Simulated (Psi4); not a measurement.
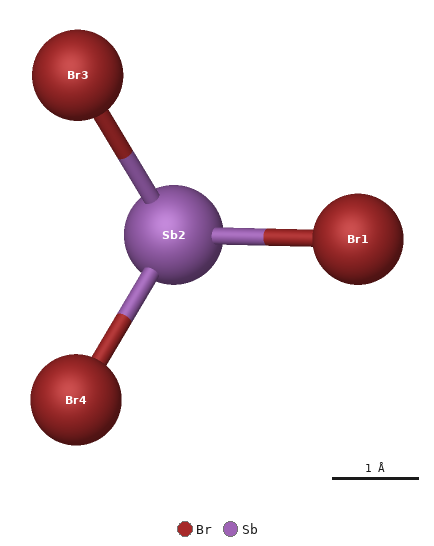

**Figure 1.** The input geometry (ball-and-stick view, seen on its broad side; atoms are numbered from 1 in the order of the input). Sticks mark near contacts.

**Single-point calculation, with input and output: SbBr₃**

The run: single-point calculation of SbBr₃ (antimony bromide), multiplicity 3, SMILES [Br][Sb]([Br])[Br]. Method and program: PBE/def2-TZVP, UKS, core potentials def2 (Psi4 1.11).

The geometry is that of the parent species in another charge or spin state. The geometry comes from this level: PBE0-D4/def2-TZVP.

**Input file (job.dat)**
```
memory 1.6 GB

molecule molecule1 {
  0 3
  Br     1.70655497     1.10970387     3.63657006
  Sb    -1.60169407    -0.25692716     0.56009593
  Br     0.73270351    -3.84806820    -1.42264252
  Br    -0.83754552     2.99527260    -2.77402346
  units au
  symmetry c1
}

set basis def2-TZVP
set reference uks
set puream true
set scf_type df
set dft_radial_points 250
set dft_spherical_points 1202
set maxiter 100

e_tot, wfn = energy("pbe", return_wfn=True)
print_variables()
```

Launch command:
```bash
psi4 -i job.dat -o job.out -n 1
```

**What the program printed**
```
Psi4 1.11 release

   => Loading Basis Set <=

    Name: DEF2-TZVP
    Role: ORBITAL
    Keyword: BASIS

    !!!  WARNING: ECP capability is in beta. Please check occupations closely.  !!!

         ---------------------------------------------------------
                                   SCF
                              UKS Reference
                        1 Threads,   1525 MiB Core
         ---------------------------------------------------------

  ==> Geometry <==

    Molecular point group: c1
    Full point group: C1

    Geometry (in Bohr), charge = 0, multiplicity = 3:

       Center              X                  Y                   Z               Mass
    ------------   -----------------  -----------------  -----------------  -----------------
         BR           1.894573243121     1.139868649164     3.570820545409    78.918337600000
         SB          -1.413675796879    -0.226762380836     0.494346415409   120.903812000000
         BR           0.920721783121    -3.817903420836    -1.488392034591    78.918337600000
         BR          -0.649527246879     3.025437379164    -2.839772974591    78.918337600000

  Running in c1 symmetry.

  Rotational constants: A =      0.02471  B =      0.02471  C =      0.01492 [cm^-1]
  Rotational constants: A =    740.76512  B =    740.76034  C =    447.31871 [MHz]
  Nuclear repulsion = 1025.650285949070394

  Charge       = 0
  Multiplicity = 3
  Electrons    = 128
  Nalpha       = 65
  Nbeta        = 63

  ==> Algorithm <==

  SCF Algorithm Type is DF.
  DIIS enabled.
  MOM disabled.
  Fractional occupation disabled.
  Guess Type is SAD.
  Energy threshold   = 1.00e-06
  Density threshold  = 1.00e-06
  Integral threshold = 1.00e-12

  ==> Primary Basis <==

  Basis Set: DEF2-TZVP
    Blend: DEF2-TZVP
    Number of shells: 64
    Number of basis functions: 194
    Number of Cartesian functions: 224
    Spherical Harmonics?: true
    Max angular momentum: 3

  Core potential: DEF2-TZVP
    Number of shells: 4
    Number of ECP primitives: 18
    Number of ECP core electrons: 28
    Max angular momentum: 3

  ==> DFT Potential <==

   => LibXC <=

    Version 7.1.2

   => Composite Functional: PBE <=

    PBE GGA Exchange-Correlation Functional

    Deriv               =              1
    GGA                 =           TRUE
    Meta                =          FALSE

    Exchange Hybrid     =          FALSE
    MP2 Hybrid          =          FALSE

   => Exchange Functionals <=

    1.0000     XC_GGA_X_PBE

   => Correlation Functionals <=

    1.0000     XC_GGA_C_PBE

   => LibXC Density Thresholds  <==

    XC_GGA_C_PBE:  1.00E-12
    XC_GGA_X_PBE:  1.00E-15

   => Molecular Quadrature <=

    Radial Scheme          =       TREUTLER
    Pruning Scheme         =           NONE
    Nuclear Scheme         =       TREUTLER

    Blocking Scheme        =         OCTREE
    BS radius alpha        =              1
    Pruning alpha          =              1
    Radial Points          =            250
    Spherical Points       =           1202
    Total Points           =        1104379
    Total Blocks           =           7497
    Max Points             =            256
    Max Functions          =            166
    Weights Tolerance      =       1.00E-15

   => Loading Basis Set <=

    Name: (DEF2-TZVP AUX)
    Role: JKFIT
    Keyword: DF_BASIS_SCF

  ==> Integral Setup <==

  DFHelper Memory: AOs need 0.280 GiB; user supplied 0.280 GiB.
  SCF_SUBTYPE=INCORE selected. In-core MEM_DF algorithm will be used.
  Using in-core AOs.

  ==> MemDFJK: Density-Fitted J/K Matrices <==

    J tasked:                   Yes
    K tasked:                    No
    wK tasked:                   No
    Memory [MiB]:               286
    Algorithm:                 Core
    Schwarz Cutoff:           1E-12
    Mask sparsity (%):       7.7638
    Fitting Condition:        1E-10

   => Auxiliary Basis Set <=

  Basis Set: (DEF2-TZVP AUX)
    Blend: DEF2-UNIVERSAL-JKFIT
    Number of shells: 226
    Number of basis functions: 1016
    Number of Cartesian functions: 1422
    Spherical Harmonics?: true
    Max angular momentum: 5

  Cached 20.0% of DFT collocation blocks in 0.750 [GiB].

  Minimum eigenvalue in the overlap matrix is 5.7441035406E-03.
  Reciprocal condition number of the overlap matrix is 1.3062362688E-03.
    Using symmetric orthogonalization.

  ==> Pre-Iterations <==

  SCF Guess: Superposition of Atomic Densities via on-the-fly atomic UHF (no occupation information).

   -------------------------
    Irrep   Nso     Nmo
   -------------------------
     A        194     194
   -------------------------
    Total     194     194
   -------------------------

  ==> Iterations <==

                           Total Energy        Delta E     RMS |[F,P]|

   @DF-UKS iter SAD: -7956.26522143742477   -7.95627e+03   0.00000e+00
   @DF-UKS iter   1: -7960.04658203199506   -3.78136e+00   1.46496e-02 ADIIS/DIIS
   @DF-UKS iter   2: -7958.67293988227266    1.37364e+00   1.65014e-02 ADIIS/DIIS
   @DF-UKS iter   3: -7961.10327672390758   -2.43034e+00   4.35046e-03 ADIIS/DIIS
   @DF-UKS iter   4: -7961.38001284223537   -2.76736e-01   2.57774e-03 ADIIS/DIIS
   @DF-UKS iter   5: -7961.43524622199584   -5.52334e-02   2.00861e-03 ADIIS/DIIS
   @DF-UKS iter   6: -7961.45257007248256   -1.73239e-02   1.70603e-03 ADIIS/DIIS
   @DF-UKS iter   7: -7961.52826801431365   -7.56979e-02   9.79899e-04 ADIIS/DIIS
   @DF-UKS iter   8: -7961.52690246297152    1.36555e-03   9.19654e-04 ADIIS/DIIS
   @DF-UKS iter   9: -7961.54583282521344   -1.89304e-02   6.47902e-04 ADIIS/DIIS
   @DF-UKS iter  10: -7961.55048383842222   -4.65101e-03   4.26069e-04 ADIIS/DIIS
   @DF-UKS iter  11: -7961.55268590116884   -2.20206e-03   3.62072e-04 ADIIS/DIIS
   @DF-UKS iter  12: -7961.55298158349615   -2.95682e-04   3.32547e-04 ADIIS/DIIS
   @DF-UKS iter  13: -7961.55411923395513   -1.13765e-03   2.46435e-04 ADIIS/DIIS
   @DF-UKS iter  14: -7961.55467104180570   -5.51808e-04   2.16420e-04 ADIIS/DIIS
   @DF-UKS iter  15: -7961.55538627882470   -7.15237e-04   1.28640e-04 ADIIS/DIIS
   @DF-UKS iter  16: -7961.55578830768445   -4.02029e-04   7.20534e-05 DIIS
   @DF-UKS iter  17: -7961.55589397954191   -1.05672e-04   2.92932e-05 DIIS
   @DF-UKS iter  18: -7961.55590865390059   -1.46744e-05   1.67306e-05 DIIS
   @DF-UKS iter  19: -7961.55591842903232   -9.77513e-06   9.36533e-06 DIIS
   @DF-UKS iter  20: -7961.55591596406703    2.46497e-06   1.47380e-05 DIIS
   @DF-UKS iter  21: -7961.55591649326198   -5.29195e-07   1.44714e-05 DIIS
   @DF-UKS iter  22: -7961.55591721687324   -7.23611e-07   1.14314e-05 DIIS
   @DF-UKS iter  23: -7961.55591609693329    1.11994e-06   1.22084e-05 DIIS
   @DF-UKS iter  24: -7961.55591547200311    6.24930e-07   1.12290e-05 DIIS
   @DF-UKS iter  25: -7961.55591500428909    4.67714e-07   1.19329e-05 DIIS
   @DF-UKS iter  26: -7961.55591257634114    2.42795e-06   8.78565e-06 DIIS
   @DF-UKS iter  27: -7961.55591412252579   -1.54618e-06   7.36176e-06 DIIS
   @DF-UKS iter  28: -7961.55591393459326    1.87933e-07   6.63493e-06 DIIS
   @DF-UKS iter  29: -7961.55591329928757    6.35306e-07   2.94185e-06 DIIS
   @DF-UKS iter  30: -7961.55591345497760   -1.55690e-07   1.47081e-06 DIIS
   @DF-UKS iter  31: -7961.55591351007024   -5.50926e-08   1.10796e-06 DIIS
   @DF-UKS iter  32: -7961.55591353083764   -2.07674e-08   5.44721e-07 DIIS
  Energy and wave function converged.

  ==> Post-Iterations <==

   Electrons on quadrature grid:
      Nalpha   =   64.9999997288 ; deviation = -2.712e-07
      Nbeta    =   62.9999997286 ; deviation = -2.714e-07
      Ntotal   =  127.9999994574 ; deviation = -5.426e-07

   @Spin Contamination Metric:   3.821122469E-03
   @S^2 Expected:                2.000000000E+00
   @S^2 Observed:                2.003821122E+00
   @S   Expected:                1.000000000E+00
   @S   Observed:                1.000000000E+00

    Orbital Energies [Eh]
    ---------------------

    Alpha Occupied:

       1A   -481.032959     2A   -481.032939     3A   -481.028477
       4A    -61.837606     5A    -61.837588     6A    -61.833402
       7A    -55.751666     8A    -55.751647     9A    -55.748642
      10A    -55.748624    11A    -55.747904    12A    -55.747886
      13A    -55.747324    14A    -55.744497    15A    -55.743872
      16A     -8.432822    17A     -8.432805    18A     -8.429066
      19A     -6.309046    20A     -6.309026    21A     -6.304646
      22A     -6.300305    23A     -6.300290    24A     -6.298153
      25A     -6.298139    26A     -6.296754    27A     -6.295007
      28A     -5.566778    29A     -3.837501    30A     -3.837107
      31A     -3.828109    32A     -2.511216    33A     -2.511197
      34A     -2.509374    35A     -2.509357    36A     -2.507765
      37A     -2.507749    38A     -2.507169    39A     -2.505448
      40A     -2.504111    41A     -2.501250    42A     -2.501236
      43A     -2.501166    44A     -2.501152    45A     -2.498144
      46A     -2.498081    47A     -1.279515    48A     -1.278800
      49A     -1.272738    50A     -1.272231    51A     -1.269590
      52A     -0.748264    53A     -0.720756    54A     -0.720549
      55A     -0.535124    56A     -0.367194    57A     -0.366188
      58A     -0.333889    59A     -0.297890    60A     -0.297493
      61A     -0.280365    62A     -0.280159    63A     -0.277142
      64A     -0.273143    65A     -0.114391

    Alpha Virtual:

      66A     -0.112493    67A     -0.112109    68A      0.068173
      69A      0.070502    70A      0.070798    71A      0.111803
      72A      0.112240    73A      0.112403    74A      0.131663
      75A      0.131886    76A      0.137324    77A      0.187631
      78A      0.199657    79A      0.200193    80A      0.212868
      81A      0.215014    82A      0.215123    83A      0.225950
      84A      0.232733    85A      0.232788    86A      0.238927
      87A      0.254034    88A      0.281681    89A      0.282662
      90A      0.317485    91A      0.317679    92A      0.337483
      93A      0.338230    94A      0.390667    95A      0.405032
      96A      0.405302    97A      0.412924    98A      0.450908
      99A      0.453141   100A      0.464154   101A      0.672751
     102A      0.726047   103A      0.726458   104A      0.728531
     105A      0.749401   106A      0.751211   107A      0.752049
     108A      0.756804   109A      0.758796   110A      0.759648
     111A      1.030515   112A      1.041428   113A      1.041672
     114A      1.090134   115A      1.091616   116A      1.160363
     117A      1.177188   118A      1.177748   119A      1.228951
     120A      1.228953   121A      1.235712   122A      1.267094
     123A      1.279030   124A      1.283876   125A      1.283945
     126A      1.290182   127A      1.290207   128A      1.313577
     129A      1.317210   130A      1.317573   131A      1.347255
     132A      1.354796   133A      1.355385   134A      1.422313
     135A      1.422756   136A      1.427711   137A      1.430936
     138A      1.431109   139A      1.431546   140A      1.433312
     141A      1.433346   142A      1.437395   143A      1.437652
     144A      1.441318   145A      1.465124   146A      1.497904
     147A      1.513271   148A      1.513642   149A      1.542232
     150A      1.545617   151A      1.556578   152A      1.557640
     153A      1.559423   154A      1.559490   155A      1.610525
     156A      1.614291   157A      1.614600   158A      1.683494
     159A      1.732317   160A      1.732664   161A      1.845356
     162A      2.058679   163A      2.059038   164A      2.253568
     165A      2.377766   166A      2.387330   167A      2.391759
     168A      2.497114   169A      2.565875   170A      2.566620
     171A      3.445964   172A      3.833371   173A      3.840002
     174A      3.840140   175A      3.871358   176A      3.875039
     177A      3.875731   178A      3.900061   179A      3.904713
     180A      3.905137   181A      3.953545   182A      3.954189
     183A      3.972042   184A      4.014469   185A      4.035414
     186A      4.035809   187A      7.269080   188A      7.270429
     189A      7.321885   190A     38.963832   191A     39.015691
     192A     39.017214   193A     39.807802   194A    112.717364

    Beta Occupied:

       1A   -481.032331     2A   -481.032310     3A   -481.027452
       4A    -61.837250     5A    -61.837231     6A    -61.832822
       7A    -55.750719     8A    -55.750697     9A    -55.748184
      10A    -55.748165    11A    -55.747497    12A    -55.747479
      13A    -55.745581    14A    -55.743802    15A    -55.743404
      16A     -8.431950    17A     -8.431931    18A     -8.427645
      19A     -6.307537    20A     -6.307513    21A     -6.301936
      22A     -6.299543    23A     -6.299525    24A     -6.297491
      25A     -6.297476    26A     -6.295537    27A     -6.294157
      28A     -5.564340    29A     -3.835851    30A     -3.834925
      31A     -3.824272    32A     -2.509519    33A     -2.509495
      34A     -2.507852    35A     -2.507831    36A     -2.506343
      37A     -2.506324    38A     -2.504147    39A     -2.502760
      40A     -2.501806    41A     -2.500507    42A     -2.500492
      43A     -2.500425    44A     -2.500411    45A     -2.497157
      46A     -2.497109    47A     -1.276382    48A     -1.275763
      49A     -1.267421    50A     -1.266404    51A     -1.263314
      52A     -0.738146    53A     -0.712432    54A     -0.708669
      55A     -0.515954    56A     -0.356441    57A     -0.346585
      58A     -0.320245    59A     -0.290035    60A     -0.289234
      61A     -0.275348    62A     -0.273072    63A     -0.267651

    Beta Virtual:

      64A     -0.251499    65A     -0.098372    66A     -0.094878
      67A     -0.075264    68A      0.077223    69A      0.082675
      70A      0.085630    71A      0.121634    72A      0.123795
      73A      0.127431    74A      0.140614    75A      0.143395
      76A      0.153806    77A      0.198837    78A      0.204205
      79A      0.204235    80A      0.219698    81A      0.221348
      82A      0.221439    83A      0.232015    84A      0.240344
      85A      0.243708    86A      0.248771    87A      0.261098
      88A      0.287031    89A      0.287875    90A      0.333535
      91A      0.341021    92A      0.349713    93A      0.357273
      94A      0.394522    95A      0.421121    96A      0.424037
      97A      0.429923    98A      0.463745    99A      0.467768
     100A      0.482735   101A      0.696718   102A      0.738825
     103A      0.742618   104A      0.746769   105A      0.763471
     106A      0.768547   107A      0.770694   108A      0.774814
     109A      0.782113   110A      0.782306   111A      1.046213
     112A      1.055515   113A      1.061309   114A      1.108540
     115A      1.117857   116A      1.173171   117A      1.194430
     118A      1.200415   119A      1.235377   120A      1.237713
     121A      1.247002   122A      1.278167   123A      1.288986
     124A      1.289989   125A      1.290807   126A      1.303524
     127A      1.303720   128A      1.327183   129A      1.328814
     130A      1.333154   131A      1.352728   132A      1.364124
     133A      1.365469   134A      1.431897   135A      1.432290
     136A      1.436578   137A      1.437459   138A      1.439006
     139A      1.439280   140A      1.441076   141A      1.441356
     142A      1.446132   143A      1.448737   144A      1.449199
     145A      1.479381   146A      1.508380   147A      1.520703
     148A      1.521050   149A      1.551115   150A      1.556096
     151A      1.566007   152A      1.570313   153A      1.570860
     154A      1.574050   155A      1.615909   156A      1.625877
     157A      1.627946   158A      1.696702   159A      1.740564
     160A      1.743404   161A      1.853754   162A      2.068137
     163A      2.071781   164A      2.265011   165A      2.389457
     166A      2.397852   167A      2.406906   168A      2.513522
     169A      2.581234   170A      2.582870   171A      3.457616
     172A      3.838307   173A      3.843751   174A      3.844497
     175A      3.878256   176A      3.880361   177A      3.881396
     178A      3.906548   179A      3.910948   180A      3.913204
     181A      3.960852   182A      3.964348   183A      3.981743
     184A      4.017438   185A      4.041458   186A      4.043049
     187A      7.272984   188A      7.275978   189A      7.326612
     190A     38.967065   191A     39.016883   192A     39.022157
     193A     39.811963   194A    112.718414

    Final Occupation by Irrep:
              A
    DOCC [    63 ]
    SOCC [     2 ]
    NA   [    65 ]
    NB   [    63 ]

  @DF-UKS Final Energy: -7961.55591353083764

   => Energetics <=

    Nuclear Repulsion Energy =           1025.6502859490703941
    One-Electron Energy =              -13213.1552579020972189
    Two-Electron Energy =                4518.1264108054965618
    DFT Exchange-Correlation Energy =    -292.1773523833071522
    Empirical Dispersion Energy =           0.0000000000000000
    VV10 Nonlocal Energy =                  0.0000000000000000
    Total Energy =                      -7961.5559135308376426

  UHF NO Occupations:
  HONO-2 :   63  A 1.9989450
  HONO-1 :   64  A 1.0000000
  HONO-0 :   65  A 1.0000000
  LUNO+0 :   66  A 0.0010550
  LUNO+1 :   67  A 0.0002686
  LUNO+2 :   68  A 0.0001726
  LUNO+3 :   69  A 0.0000915

Computation Completed

Properties will be evaluated at   0.000000,   0.000000,   0.000000 [a0]

Properties computed using the SCF density matrix

 Multipole Moments:

 ------------------------------------------------------------------------------------
     Multipole            Electronic (a.u.)      Nuclear  (a.u.)        Total (a.u.)
 ------------------------------------------------------------------------------------

 L = 1.  Multiply by 2.5417464519 to convert [e a0] to [Debye]
 Dipole X            :        -43.6932219           43.2873289           -0.4058930
 Dipole Y            :         -7.0081234            6.9435565           -0.0645669
 Dipole Z            :         15.2783742          -15.1370887            0.1412855
 Magnitude           :                                                    0.4346028

 ------------------------------------------------------------------------------------

	total time  =        259 seconds =       4.32 minutes

  Variable Map:
  ----------------------------------------------------------------------------
  "CURRENT ENERGY"              =>   -7961.555913530838
  "CURRENT REFERENCE ENERGY"    =>   -7961.555913530838
  "DD SOLVATION ENERGY"         =>       0.000000000000
  "DFT FUNCTIONAL TOTAL ENERGY" =>   -7961.555913530838
  "DFT TOTAL ENERGY"            =>   -7961.555913530838
  "DFT VV10 ENERGY"             =>       0.000000000000
  "DFT XC ENERGY"               =>    -292.177352383307
  "GRID ELECTRONS ALPHA"        =>      64.999999728802
  "GRID ELECTRONS BETA"         =>      62.999999728626
  "GRID ELECTRONS TOTAL"        =>     127.999999457429
  "NUCLEAR REPULSION ENERGY"    =>    1025.650285949070
  "ONE-ELECTRON ENERGY"         =>  -13213.155257902097
  "PCM POLARIZATION ENERGY"     =>       0.000000000000
  "PE ENERGY"                   =>       0.000000000000
  "SCF ITERATION ENERGY"        =>   -7961.555913530838
  "SCF ITERATIONS"              =>      32.000000000000
  "SCF TOTAL ENERGY"            =>   -7961.555913530838
  "TWO-ELECTRON ENERGY"         =>    4518.126410805497
  "XC GRID RADIAL POINTS"       =>     250.000000000000
  "XC GRID SPHERICAL POINTS"    =>    1202.000000000000
  "XC GRID TOTAL POINTS"        => 1104379.000000000000

  Array Variable Map:
  ----------------------------------------------------------------------------
  "CURRENT DIPOLE"              =>      -0.405892967460 ... 0.141285504358 1 by 3
  "SCF DIPOLE"                  =>      -0.405892967460 ... 0.141285504358 1 by 3
  "SCF TOTAL ENERGIES"          =>   -7956.265221437425 ... -7961.555913530838 1 by 33

    Psi4 run time: 0:04:19.14
```

**Results in brief**

```tsv
quantity	value
outcome	converged
total energy	−7961.555914 hartree
basis functions	194
⟨S²⟩	2.004
dipole moment	1.10 D
hardware	1 thread of Intel Xeon (Sapphire Rapids), 64 GiB of memory available, shared host
wall time	4.3 min
peak memory	1.4 GiB
```
